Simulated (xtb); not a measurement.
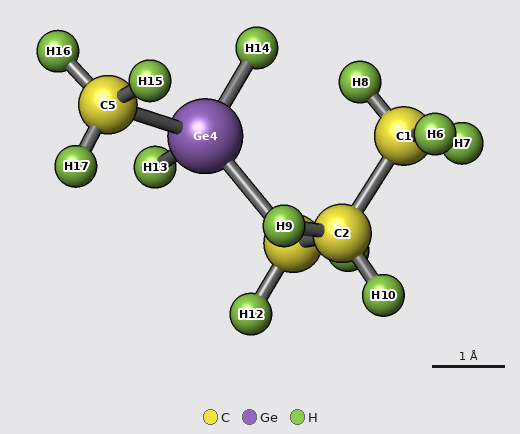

The starting structure (ball-and-stick view, seen at a tilt; atoms are numbered from 1 in the order of the input). Sticks mark near contacts.

Geometry relaxation of C₄H₁₂Ge (part 1 of 3)

The run: geometry relaxation of C₄H₁₂Ge, SMILES CC[CH2][GeH2][CH3]. Method and program: GFN2-xTB (xtb 6.7.1).

**Output**
```
* xtb version 6.7.1
   ID    Z sym.   atoms
    1    6 C      1-3, 5
    2   32 Ge     4
    3    1 H      6-17

           -------------------------------------------------
          |                Calculation Setup                |
           -------------------------------------------------

          program call               : xtb start.xyz -c 0 --uhf 0 -o loose --gfn 2
          coordinate file            : start.xyz
          omp threads                :                     1

           -------------------------------------------------
          |                 G F N 2 - x T B                 |
           -------------------------------------------------

      * Hamiltonian:
        H0-scaling (s, p, d)           1.850000    2.230000    2.230000
        zeta-weighting                 0.500000
      * Dispersion:
        s8                             2.700000
        a1                             0.520000
        a2                             5.000000
        s9                             5.000000
      * Repulsion:
        kExp                           1.500000    1.000000
        rExp                           1.000000
      * Coulomb:
        alpha                          2.000000
        third order                    shell-resolved
        anisotropic                    true
        a3                             3.000000
        a5                             4.000000
        cn-shift                       1.200000
        cn-exp                         4.000000
        max-rad                        5.000000

          ...................................................
          :                      SETUP                      :
          :.................................................:
          :  # basis functions                  38          :
          :  # atomic orbitals                  37          :
          :  # shells                           23          :
          :  # electrons                        32          :
          :  max. iterations                   250          :
          :  Hamiltonian                  GFN2-xTB          :
          :  restarted?                      false          :
          :  GBSA solvation                  false          :
          :  PC potential                    false          :
          :  electronic temp.          300.0000000     K    :
          :  accuracy                    1.0000000          :
          :  -> integral cutoff          0.2500000E+02      :
          :  -> integral neglect         0.1000000E-07      :
          :  -> SCF convergence          0.1000000E-05 Eh   :
          :  -> wf. convergence          0.1000000E-03 e    :
          :  Broyden damping             0.4000000          :
          :  net charge                          0          :
          :  unpaired electrons                  0          :
          ...................................................

 iter      E             dE          RMSdq      gap      omega  full diag
   1    -16.6533719 -0.166534E+02  0.312E+00    7.32       0.0  T
   2    -16.6624861 -0.911421E-02  0.509E+00    8.42       1.0  T
   3    -16.7676417 -0.105156E+00  0.305E+00    8.16       1.0  T
   4    -16.7530643  0.145774E-01  0.216E+00    8.15       1.0  T
   5    -16.7836337 -0.305694E-01  0.130E-01    7.91       1.0  T
   6    -16.7836710 -0.373270E-04  0.832E-02    7.90       1.0  T
   7    -16.7836777 -0.669973E-05  0.140E-02    7.90       1.7  T
   8    -16.7836787 -0.100929E-05  0.483E-03    7.90       5.0  T
   9    -16.7836787  0.247151E-07  0.309E-03    7.90       7.9  T
  10    -16.7836787 -0.421731E-07  0.714E-04    7.90      33.9  T
  11    -16.7836787 -0.437986E-09  0.477E-04    7.90      50.9  T

   *** convergence criteria satisfied after 11 iterations ***

         #    Occupation            Energy/Eh            Energy/eV
      -------------------------------------------------------------
         1        2.0000           -0.6272250             -17.0677
       ...           ...                  ...                  ...
        10        2.0000           -0.4731839             -12.8760
        11        2.0000           -0.4576798             -12.4541
        12        2.0000           -0.4416702             -12.0185
        13        2.0000           -0.4329732             -11.7818
        14        2.0000           -0.4197892             -11.4230
        15        2.0000           -0.4088831             -11.1263
        16        2.0000           -0.4006871             -10.9033 (HOMO)
        17                         -0.1103282              -3.0022 (LUMO)
        18                         -0.0738104              -2.0085
        19                         -0.0409161              -1.1134
        20                          0.0016318               0.0444
        21                          0.0236374               0.6432
       ...                                ...                  ...
        37                          1.2450473              33.8795
      -------------------------------------------------------------
                  HL-Gap            0.2903589 Eh            7.9011 eV
             Fermi-level           -0.2555076 Eh           -6.9527 eV

 SCC (total)                   0 d,  0 h,  0 min,  0.050 sec
 SCC setup                      ...        0 min,  0.000 sec (  0.395%)
 Dispersion                     ...        0 min,  0.000 sec (  0.314%)
 classical contributions        ...        0 min,  0.000 sec (  0.106%)
 integral evaluation            ...        0 min,  0.015 sec ( 29.325%)
 iterations                     ...        0 min,  0.021 sec ( 42.176%)
 molecular gradient             ...        0 min,  0.014 sec ( 27.058%)
 printout                       ...        0 min,  0.000 sec (  0.573%)

         :::::::::::::::::::::::::::::::::::::::::::::::::::::
         ::                     SUMMARY                     ::
         :::::::::::::::::::::::::::::::::::::::::::::::::::::
         :: total energy             -16.550563664264 Eh    ::
         :: gradient norm              0.214215306323 Eh/a0 ::
         :: HOMO-LUMO gap              7.901067870279 eV    ::
         ::.................................................::
         :: SCC energy               -16.783637522316 Eh    ::
         :: -> isotropic ES            0.001788351015 Eh    ::
         :: -> anisotropic ES          0.005519072550 Eh    ::
         :: -> anisotropic XC          0.011193513089 Eh    ::
         :: -> dispersion             -0.009978962856 Eh    ::
         :: repulsion energy           0.233073858053 Eh    ::
         :: add. restraining           0.000000000000 Eh    ::
         :: total charge              -0.000000000000 e     ::
         :::::::::::::::::::::::::::::::::::::::::::::::::::::

      -----------------------------------------------------------
     |                   =====================                   |
     |                        A N C O P T                        |
     |                   =====================                   |
     |               Approximate Normal Coordinate               |
     |                Rational Function Optimizer                |
      -----------------------------------------------------------
      -----------------------------------------------------------
     |                   =====================                   |
     |                        A N C O P T                        |
     |                   =====================                   |
     |               Approximate Normal Coordinate               |
     |                Rational Function Optimizer                |
      -----------------------------------------------------------

          ...................................................
          :                      SETUP                      :
          :.................................................:
          :   optimization level             loose          :
          :   max. optcycles                   200          :
          :   ANC micro-cycles                  20          :
          :   degrees of freedom                45          :
          :.................................................:
          :   RF solver                   davidson          :
          :   write xtbopt.log                true          :
          :   linear?                        false          :
          :   energy convergence         0.5000000E-04 Eh   :
          :   grad. convergence          0.4000000E-02 Eh/α :
          :   maxmium RF displ.          1.0000000          :
          :   Hlow (freq-cutoff)         0.1000000E-01      :
          :   Hmax (freq-cutoff)         5.0000000          :
          :   S6 in model hess.         20.0000000          :
          ...................................................

generating ANC from exact Hessian ...
Using Lindh-Hessian (1995)
 Shifting diagonal of input Hessian by    9.3718390775552260E-003
 Lowest  eigenvalues of input Hessian
    0.000000    0.000000    0.000000    0.000000    0.000000    0.000000
    0.010000    0.010747    0.011404    0.012918    0.013972    0.014441
    0.016596    0.017024    0.018051    0.019828    0.022308    0.033282
 Highest eigenvalues
    1.060600    1.067792    1.145016    1.225170    1.240114    1.427291

........................................................................
.............................. CYCLE    1 ..............................
........................................................................

 iter      E             dE          RMSdq      gap      omega  full diag
   1    -16.7836787 -0.167837E+02  0.810E-05    7.90       0.0  T
   2    -16.7836787 -0.271072E-11  0.430E-05    7.90     564.0  T
   3    -16.7836787  0.543565E-12  0.261E-05    7.90     929.1  T
     SCC iter.                  ...        0 min,  0.010 sec
     gradient                   ...        0 min,  0.011 sec
 * total energy  :   -16.5505637 Eh     change       -0.5650946E-09 Eh
   gradient norm :     0.2142149 Eh/α   predicted     0.0000000E+00 (-100.00%)
   displ. norm   :     0.3685107 α      lambda       -0.5584718E-01
   maximum displ.:     0.1539162 α      in ANC's #29, #28, #16, ...

........................................................................
.............................. CYCLE    2 ..............................
........................................................................

 iter      E             dE          RMSdq      gap      omega  full diag
   1    -16.8049543 -0.168050E+02  0.902E-01    8.43       0.0  T
   2    -16.8052962 -0.341897E-03  0.593E-01    8.42       1.0  T
   3    -16.8047472  0.548985E-03  0.363E-01    8.48       1.0  T
   4    -16.8052331 -0.485939E-03  0.163E-01    8.40       1.0  T
   5    -16.8055024 -0.269234E-03  0.370E-02    8.43       1.0  T
   6    -16.8055019  0.487386E-06  0.159E-02    8.43       1.5  T
   7    -16.8055037 -0.181169E-05  0.711E-03    8.43       3.4  T
   8    -16.8055038 -0.912622E-07  0.136E-03    8.43      17.8  T
   9    -16.8055038 -0.405399E-08  0.600E-04    8.43      40.4  T
  10    -16.8055038 -0.138749E-08  0.111E-04    8.43     219.4  T
     SCC iter.                  ...        0 min,  0.009 sec
     gradient                   ...        0 min,  0.006 sec
 * total energy  :   -16.5868772 Eh     change       -0.3631352E-01 Eh
   gradient norm :     0.0691329 Eh/α   predicted    -0.3171561E-01 ( -12.66%)
   displ. norm   :     0.2356496 α      lambda       -0.9966066E-02
   maximum displ.:     0.0828956 α      in ANC's #14, #29, #10, ...

........................................................................
.............................. CYCLE    3 ..............................
........................................................................

 iter      E             dE          RMSdq      gap      omega  full diag
   1    -16.8168542 -0.168169E+02  0.462E-01    8.34       0.0  T
   2    -16.8168903 -0.361361E-04  0.319E-01    8.33       1.0  T
   3    -16.8167346  0.155703E-03  0.130E-01    8.36       1.0  T
   4    -16.8168740 -0.139420E-03  0.615E-02    8.32       1.0  T
   5    -16.8169070 -0.329892E-04  0.195E-02    8.34       1.2  T
   6    -16.8169071 -0.694842E-07  0.665E-03    8.34       3.6  T
   7    -16.8169073 -0.221123E-06  0.288E-03    8.34       8.4  T
   8    -16.8169073 -0.553385E-08  0.489E-04    8.34      49.6  T
   9    -16.8169073 -0.287024E-10  0.320E-04    8.34      75.7  T
     SCC iter.                  ...        0 min,  0.008 sec
     gradient                   ...        0 min,  0.010 sec
 * total energy  :   -16.5913113 Eh     change       -0.4434147E-02 Eh
   gradient norm :     0.0128623 Eh/α   predicted    -0.5259746E-02 (  18.62%)
   displ. norm   :     0.1267418 α      lambda       -0.8202400E-03
   maximum displ.:     0.0806831 α      in ANC's #7, #16, #8, ...

........................................................................
.............................. CYCLE    4 ..............................
........................................................................
```

The xtb run behind this (17 atoms in its input) took 0.4 s (wall time) on one thread of Intel Xeon at 2.5 GHz (Skylake/Cascade Lake). Command: `xtb start.xyz -c 0 --uhf 0 -o loose --gfn 2 > out.txt`. The host was shared, so the time is rough.
